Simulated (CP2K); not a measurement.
## Near-edge X-ray absorption of aminoacetonitrile by TDDFT

Wanted: line positions and strengths at the C K and N K edges of aminoacetonitrile.

Calculated with CP2K 2026.2; linear-response TDDFT with core-valence separation, all-electron GAPW.

### 1. The starting structure

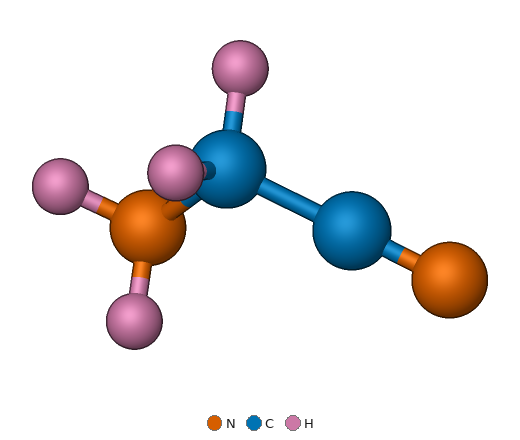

Start, viewed tilted; nitrogen orange, carbon blue, hydrogen pink.

Bond lengths: N1–C2 1.162 Å, C2–C3 1.477 Å, C3–N4 1.467 Å, C3–H5 1.095 Å, C3–H6 1.095 Å, N4–H7 1.020 Å, N4–H8 1.019 Å. Angles: N1–C2–C3 178.6°, C2–C3–N4 113.1°, C2–C3–H5 109.4°, C2–C3–H6 109.4°, N4–C3–H5 108.6°, N4–C3–H6 108.8°, H5–C3–H6 107.3°, C3–N4–H7 109.3°, C3–N4–H8 109.3°, H7–N4–H8 106.4°.

### 2. Geometry

The start structure is a rough guess, built from the bonding pattern.

run.inp reads:

```
&GLOBAL
  PROJECT mol
  RUN_TYPE GEO_OPT
  PRINT_LEVEL LOW
  PREFERRED_DIAG_LIBRARY SCALAPACK
&END GLOBAL
&MOTION
  &GEO_OPT
    OPTIMIZER BFGS
    MAX_ITER 60
    MAX_FORCE 6.0E-4
    MAX_DR 6.0E-3
    RMS_DR 3.0E-3
  &END GEO_OPT
&END MOTION
&FORCE_EVAL
  &DFT
    BASIS_SET_FILE_NAME BASIS_MOLOPT_UZH
    POTENTIAL_FILE_NAME POTENTIAL_UZH
    CHARGE 0
    &MGRID
      CUTOFF 320
      REL_CUTOFF 40
    &END MGRID
    &SCF
      EPS_SCF 1.0E-6
      MAX_SCF 60
    &END SCF
    &XC
      &XC_FUNCTIONAL PBE
      &END XC_FUNCTIONAL
    &END XC
  &END DFT
  &SUBSYS
    &CELL
      ABC 12 12 12
      PERIODIC XYZ
    &END CELL
    &TOPOLOGY
      &CENTER_COORDINATES
      &END CENTER_COORDINATES
    &END TOPOLOGY
    &COORD
      N     2.442900   -0.747300   -0.062600
      C     1.406700   -0.223800   -0.026000
      C     0.092300    0.444600    0.056200
      N    -1.012500   -0.399400   -0.412500
      H     0.110900    1.360500   -0.543500
      H    -0.102000    0.738100    1.093500
      H    -1.043000   -1.254200    0.143700
      H    -1.895400    0.081500   -0.249000
    &END COORD
    &KIND N
      BASIS_SET TZV2P-MOLOPT-PBE-GTH-q5
      POTENTIAL GTH-PBE-q5
    &END KIND
    &KIND C
      BASIS_SET TZV2P-MOLOPT-PBE-GTH-q4
      POTENTIAL GTH-PBE-q4
    &END KIND
    &KIND H
      BASIS_SET TZV2P-MOLOPT-PBE-GTH-q1
      POTENTIAL GTH-PBE-q1
    &END KIND
  &END SUBSYS
&END FORCE_EVAL
```

The run is started by

```console
$ OMP_NUM_THREADS=2 cp2k.psmp -i run.inp -o run.out
```

Numbers of over 12 decimals in the logs are rounded to 6 here.

What it wrote:

```text
 [... set-up and first SCF ...]
    15 DIIS/Diag.  0.56E-06    1.0     0.00000043       -33.6124539770 -6.73E-12
  *** SCF run converged in    15 steps ***
  Electronic density on regular grids:        -22.0000000000       -0.0000000000
  Core density on regular grids:               21.9999999987       -0.0000000013
  Total charge density on r-space grids:       -0.0000000013
  Total charge density g-space grids:          -0.0000000013
  Overlap energy of the core charge distribution:               6.90315e-06
[...]
Total charge density on r-space grids:       -0.0000000012
  Total charge density g-space grids:          -0.0000000012
  Overlap energy of the core charge distribution:               6.41596e-06
  Self energy of the core charge distribution:                -81.983669
  Core Hamiltonian energy:                                     24.757214
  Hartree energy:                                              33.495988
  Exchange-correlation energy:                                 -9.883945
  Total energy:                                               -33.614405
 ENERGY| Total FORCE_EVAL ( QS ) energy [hartree]            -33.614405
```

The job ended after 2.3 min (2 threads of Arm Neoverse V2, shared host; peak memory 0.98 GiB; 3.8 min of CPU time).

The optimisation converged. Bond lengths (Å): N1–C2 1.164, C2–C3 1.467, C3–N4 1.471, N–H 1.021, C–H 1.101 to 1.108.

### 3. C K edge, PBEh(45%), aug-cc-pVDZ

One atom of each bonding pattern is excited: C2 (bonded to C and N) and C3 (bonded to C, N and 2 H).

run.inp reads:

```
&GLOBAL
  PROJECT mol
  RUN_TYPE ENERGY
  PRINT_LEVEL LOW
  PREFERRED_DIAG_LIBRARY SCALAPACK
&END GLOBAL
&FORCE_EVAL
  &DFT
    BASIS_SET_FILE_NAME EMSL_BASIS_SETS
    POTENTIAL_FILE_NAME POTENTIAL
    AUTO_BASIS RI_XAS MEDIUM
    CHARGE 0
    &MGRID
      CUTOFF 300
      REL_CUTOFF 50
      NGRIDS 5
    &END MGRID
    &QS
      METHOD GAPW
    &END QS
    &POISSON
      PERIODIC NONE
      PSOLVER WAVELET
    &END POISSON
    &SCF
      SCF_GUESS ATOMIC
      EPS_SCF 1.0E-07
      MAX_SCF 60
    &END SCF
    &XC
      &XC_FUNCTIONAL
        &HYB_GGA_XC_PBEH
          _BETA 0.45
        &END HYB_GGA_XC_PBEH
      &END XC_FUNCTIONAL
      &HF
        FRACTION 0.45
        &MEMORY
          MAX_MEMORY 4800
        &END MEMORY
      &END HF
    &END XC
    &XAS_TDP
      &DONOR_STATES
        DEFINE_EXCITED BY_INDEX
        ATOM_LIST 2 3
        STATE_TYPES 1s 1s
        N_SEARCH 4
        LOCALIZE
      &END DONOR_STATES
      TAMM_DANCOFF T
      N_EXCITED 30
      GRID C 150 200
      &KERNEL
        RI_REGION 3
        &XC_FUNCTIONAL
          &HYB_GGA_XC_PBEH
            _BETA 0.45
          &END HYB_GGA_XC_PBEH
        &END XC_FUNCTIONAL
        &EXACT_EXCHANGE
          FRACTION 0.45
        &END EXACT_EXCHANGE
      &END KERNEL
    &END XAS_TDP
    &LOCALIZE
    &END LOCALIZE
  &END DFT
  &SUBSYS
    &CELL
      ABC 13 13 13
      PERIODIC NONE
    &END CELL
    &TOPOLOGY
      &CENTER_COORDINATES
      &END CENTER_COORDINATES
    &END TOPOLOGY
    &COORD
      N     2.438018   -0.700302   -0.057779
      C     1.386750   -0.201433   -0.022252
      C     0.072354    0.443122    0.074962
      N    -1.000466   -0.440072   -0.408498
      H     0.094568    1.344034   -0.557017
      H    -0.037540    0.790439    1.121134
      H    -1.056674   -1.277775    0.173870
      H    -1.897011    0.041988   -0.324420
    &END COORD
    &KIND N
      BASIS_SET aug-cc-pVDZ
      POTENTIAL ALL
    &END KIND
    &KIND C
      BASIS_SET aug-cc-pVDZ
      POTENTIAL ALL
    &END KIND
    &KIND H
      BASIS_SET aug-cc-pVDZ
      POTENTIAL ALL
    &END KIND
  &END SUBSYS
&END FORCE_EVAL
```

What it wrote:

```text
[banner, memory and clock lines left out]
 [... set-up lines ...]
 [... banner ...]
 TOTAL NUMBERS AND MAXIMUM NUMBERS
  Total number of            - Atomic kinds:                                   3
                             - Atoms:                                          8
                             - Shell sets:                                    52
                             - Shells:                                        56
                             - Primitive Cartesian functions:                 96
                             - Cartesian basis functions:                    136
                             - Spherical basis functions:                    128
  Maximum angular momentum of the orbital basis functions:                     2
 SCF PARAMETERS         Density guess:                                    ATOMIC
                        max_scf:                                              60
                        max_scf_history:                                       0
                        max_diis:                                              4
                        eps_scf:                                        1.00E-07
                        eps_scf_history:                                0.00E+00
                        eps_diis:                                       1.00E-01
                        eps_eigval:                                     1.00E-05
                        level_shift [a.u.]:                             0.000000
                        Mixing method:                           DIRECT_P_MIXING
                        No outer SCF
 Extrapolation method: initial_guess
 Number of electrons:                                                         30
 Number of occupied orbitals:                                                 15
 Number of molecular orbitals:                                                15
 Number of orbital functions:                                                128
 Number of independent orbital functions:                                    128
 SCF WAVEFUNCTION OPTIMIZATION
  Step     Update method      Time    Convergence         Total energy    Change
     1 P_Mix/Diag. 0.40E+00    6.1     0.49729030      -188.7012308407 -1.89E+02
     2 P_Mix/Diag. 0.40E+00    2.2     0.35516186      -188.2469134834  4.54E-01
     3 P_Mix/Diag. 0.40E+00    2.1     0.19552478      -188.0599844366  1.87E-01
     4 P_Mix/Diag. 0.40E+00    2.1     0.12863578      -187.9804141285  7.96E-02
     5 P_Mix/Diag. 0.40E+00    2.1     0.08180039      -187.9447768008  3.56E-02
     6 DIIS/Diag.  0.59E-02    2.0     0.06800708      -187.9278903322  1.69E-02
     7 DIIS/Diag.  0.14E-02    2.0     0.00281325      -187.9092670880  1.86E-02
     8 DIIS/Diag.  0.10E-02    2.0     0.00114942      -187.9092715923 -4.50E-06
     9 DIIS/Diag.  0.13E-02    2.0     0.00040863      -187.9092713749  2.17E-07
    10 DIIS/Diag.  0.20E-03    2.0     0.00023656      -187.9092721277 -7.53E-07
    11 DIIS/Diag.  0.51E-04    2.0     0.00002906      -187.9092721530 -2.52E-08
    12 DIIS/Diag.  0.34E-04    2.0     0.00001073      -187.9092721541 -1.17E-09
    13 DIIS/Diag.  0.22E-05    2.0     0.00000194      -187.9092721546 -4.74E-10
    14 DIIS/Diag.  0.21E-05    2.0     0.00000176      -187.9092721546 -9.61E-12
    15 DIIS/Diag.  0.20E-05    2.0     0.00000063      -187.9092721546 -2.22E-12
    16 DIIS/Diag.  0.80E-06    2.0     0.00000022      -187.9092721546 -1.17E-12
    17 DIIS/Diag.  0.26E-06    2.0     0.00000012      -187.9092721546 -4.26E-13
    18 DIIS/Diag.  0.13E-06    2.0     0.00000005      -187.9092721546 -1.42E-13
  *** SCF run converged in    18 steps ***
  Electronic density on regular grids:        -22.5185291917        7.4814708083
  Core density on regular grids:               30.0000000000       -0.0000000000
  Hard and soft densities (Lebedev):         -134.8741601826     -127.3926891858
  Total Rho_soft + Rho1_hard - Rho1_soft      -30.0000001886
  Total charge density (r-space):              -0.0000001886
  Total Rho_soft + Rho0_soft (g-space):        -0.0000002327
  Overlap energy of the core charge distribution:               2.47196e-05
  Self energy of the core charge distribution:               -159.466543
  Core Hamiltonian energy:                                    -27.729104
  Hartree energy:                                              59.131614
  Exchange-correlation energy:                                 -6.028490
  Hartree-Fock Exchange energy:                               -11.210974
  GAPW| Exc from hard and soft atomic rho1:                    -8.621235
  GAPW| local Eh = 1 center integrals:                        -33.984565
  Total energy:                                              -187.909272
  !===========================================================================!
  !                              XAS TDP                                      !
  !    Starting TDDFPT driven X-rays absorption spectroscopy calculations     !
  !===========================================================================!
  # Create and initialize the XAS_TDP environment
 LOCALIZE| The spread relative to a set of orbitals is computed
 LOCALIZE| Orbitals to be localized: Those with index between          1 and        4
 LOCALIZE| Spread defined by the Berry phase operator
 LOCALIZE| Optimal unitary transformation generated by Jacobi algorithm
  XAS_TDP| Reference calculation: Restricted Closed-Shell Kohn-Sham
  XAS_TDP| Tamm-Dancoff Approximation (TDA): On
  XAS_TDP| Transition Dipole Representation: VELOCITY
  XAS_TDP| EPS_PGF_XAS: 1.0E-05 (= EPS_PGF_ORB)
  XAS_TDP| EPS_FILTER: 1.0E-10
  XAS_TDP| Radial Grid(s) Info: Kind,  na,  nr
                                   C, 150, 200
  XAS_TDP| RI Region's Radius:  3.00 Ang
  XAS_TDP| XC Kernel Functional(s) used for the kernel:
 [... set-up lines ...]
  XAS_TDP| Exact Exchange Kernel: Yes
  EXACT_EXCHANGE| Scale: 0.450
  EXACT_EXCHANGE| Potential : Coulomb
  EXACT_EXCHANGE| EPS_SCREENING: 1.0E-08
  XAS_TDP| Overlap matrix occupation:  1.00
  # Localizing core orbitals for better identification
    Spread Functional     sum_in -w_i ln(|z_in|^2)    sum_in w_i(1-|z_in|^2)
                          sum_in w_i(1-|z_in|^2)/n
    Initial Spread (Berry) :                 0.3391416262        0.3388198829
                                             0.0847049707
    Localization by iterative Jacobi rotation
    Localization  for spin   1 converged in      2 iterations
    Spread Functional     sum_in -w_i ln(|z_in|^2)    sum_in w_i(1-|z_in|^2)
                          sum_in w_i(1-|z_in|^2)/n
    Total Spread (Berry) :                   0.3386208650        0.3383002416
                                             0.0845750604
  # Diagonalize localized MOs wrt the KS matrix in the subspace of each excited
    atom for better donor state identification.
  # Assign the relevant subset of the    4  lowest energy MOs to excited atoms
                    Associated    Associated        Distance to   MO spread (Ang^2)
  Spin  MO index    atom index     atom kind    MO center (Ang)   -w_i ln(|z_ij|^2)
     1         3             3             C          6.360E-05           2.756E-02
     1         4             2             C          4.100E-05           2.758E-02
  # Integrating the xc kernel on the atomic grids ...
      Excited atom, natoms in RI_REGION:
                 2                    7
                 3                    8
  # Computing the RI 3-center Coulomb integrals ...
  # Computing the RI 3-center Exchange integrals for batch    1(/   1) of 2 atoms of kind: C
  # Start of calculations for donor state of type 1s for atom   2 of kind C
    The following localized MO(s) have been associated with the donor state(s)
    based on the overlap with the components of a minimal STO basis:
                                             Spin   MO index     overlap(sum)
                                                1          4          0.99725
    The next best overlap for spin 1 is 0.00000 for MO with index    1
    Mulliken population analysis retricted to the associated MO(s) yields:
                                                  Spin  MO index     charge
                                                     1         4      0.998
    Calculations done:
    First singlet XAS excitation energy (eV):                282.378986
  # Start of calculations for donor state of type 1s for atom   3 of kind C
    The following localized MO(s) have been associated with the donor state(s)
    based on the overlap with the components of a minimal STO basis:
                                             Spin   MO index     overlap(sum)
                                                1          3          0.99325
    The next best overlap for spin 1 is 0.00000 for MO with index    1
    Mulliken population analysis retricted to the associated MO(s) yields:
                                                  Spin  MO index     charge
                                                     1         3      0.993
    Calculations done:
    First singlet XAS excitation energy (eV):                285.023711
  !===========================================================================!
  !     End of TDDFPT driven X-rays absorption spectroscopy calculations      !
  !===========================================================================!
 ENERGY| Total FORCE_EVAL ( QS ) energy [hartree]           -187.909272
```

Elapsed: 50 s, on 2 threads; peak memory 1.4 GiB; 82 s of CPU time.

128 basis functions. The leading line of an atom is its first one with 35 % of the strongest within 2.5 eV of its lowest line over the strength cut. The first lines with a strength over 0.0015, states within 0.01 eV together:

```
                       atom  energy (eV)  states  strength, one atom
     C2 (bonded to C and N)       282.38       1              0.0520
                                  282.57       1              0.0569
                                  285.09       1              0.0017
                                  286.01       1              0.0032
                                  287.26       1              0.0054
                                  287.44       1              0.0021
                                  287.78       1              0.0048
C3 (bonded to C, N and 2 H)       285.02       1              0.0132
                                  285.78       1              0.0149
                                  286.08       1              0.0039
                                  286.83       1              0.0068
                                  287.11       1              0.0239
                                  287.18       1              0.0022
                                  287.62       1              0.0204
```

On this uncorrected scale the thresholds (GW2X ionisation energy less its shift, from the run below) lie at C2 287.3 and C3 288.2 eV; lines above them are discretised continuum.

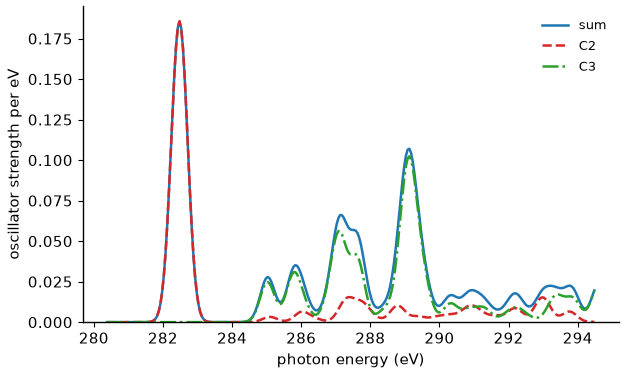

The C K spectrum of all atoms, Gaussian full width 0.5 eV.

### 4. GW2X correction, C K edge

Changed: GW2X switched on. The orbitals of the earlier run with this functional and basis are copied in, so most of the SCF is skipped.

run.inp: that of step 3 with these lines changed.

```diff
@@ -25,3 +25,3 @@
     &SCF
-      SCF_GUESS ATOMIC
+      SCF_GUESS RESTART
       EPS_SCF 1.0E-07
@@ -64,2 +64,4 @@
       &END KERNEL
+      &GW2X
+      &END GW2X
     &END XAS_TDP
```

What it wrote:

```text
 [... SCF ...]
 Total energy:                                              -187.909272
 [...]
  # Start of calculations for donor state of type 1s for atom   2 of kind C
    The following localized MO(s) have been associated with the donor state(s)
    based on the overlap with the components of a minimal STO basis:
                                             Spin   MO index     overlap(sum)
                                                1          4          0.99725
    The next best overlap for spin 1 is 0.00000 for MO with index    1
    Mulliken population analysis retricted to the associated MO(s) yields:
                                                  Spin  MO index     charge
                                                     1         4      0.998
    - GW2X correction for donor MO with spin  1 and MO index    4:
                             iteration                convergence (eV)
                                     1                       10.980668
                                     2                        1.439490
                                     3                        0.011421
                                     4                        0.000001
      Final GW2X shift for this donor MO (eV):   6.701083
    Calculations done:
    First singlet XAS excitation energy (eV):                289.080069
    Ionization potentials for XPS (GW2X):                    293.960898
  # Start of calculations for donor state of type 1s for atom   3 of kind C
    The following localized MO(s) have been associated with the donor state(s)
    based on the overlap with the components of a minimal STO basis:
                                             Spin   MO index     overlap(sum)
                                                1          3          0.99325
    The next best overlap for spin 1 is 0.00000 for MO with index    1
    Mulliken population analysis retricted to the associated MO(s) yields:
                                                  Spin  MO index     charge
                                                     1         3      0.993
    - GW2X correction for donor MO with spin  1 and MO index    3:
                             iteration                convergence (eV)
                                     1                       11.429156
                                     2                        1.293690
                                     3                        0.008148
      Final GW2X shift for this donor MO (eV):   6.349899
    Calculations done:
    First singlet XAS excitation energy (eV):                291.373609
    Ionization potentials for XPS (GW2X):                    294.596094
  !===========================================================================!
  !     End of TDDFPT driven X-rays absorption spectroscopy calculations      !
  !===========================================================================!
 ENERGY| Total FORCE_EVAL ( QS ) energy [hartree]           -186.961849
```

Run time: 17 s. Hardware: 2 threads; peak memory 1.4 GiB.

The closing ENERGY line (-186.962 Ha) differs from the SCF total energy (-187.909 Ha); it is printed after the GW2X step and isn't used here.

Against PBEh(45%) in aug-cc-pVDZ, the leading lines move by +6.70 eV (C2, to 289.08) and +6.35 eV (C3, to 291.37).

```
atom  GW2X shift (eV)  core ionisation energy (eV)  leading line (eV)  term value (eV)
  C2             6.70                       293.96             289.08             4.88
  C3             6.35                       294.60             291.37             3.23
```

(Part 1 of 2 ends here.)

[Banner, clock and machine lines of the logs are left out without a mark of their own.]

[Logs are printed without paths, hosts, clocks, repeated set-up lines and the standing remarks that a program may print on its own settings, such as how far it seeks lower states.]

[Hosts, paths, dates, database ids (printed as entryN), source tags and the programs' standing remarks are cut or masked in the printed files.]
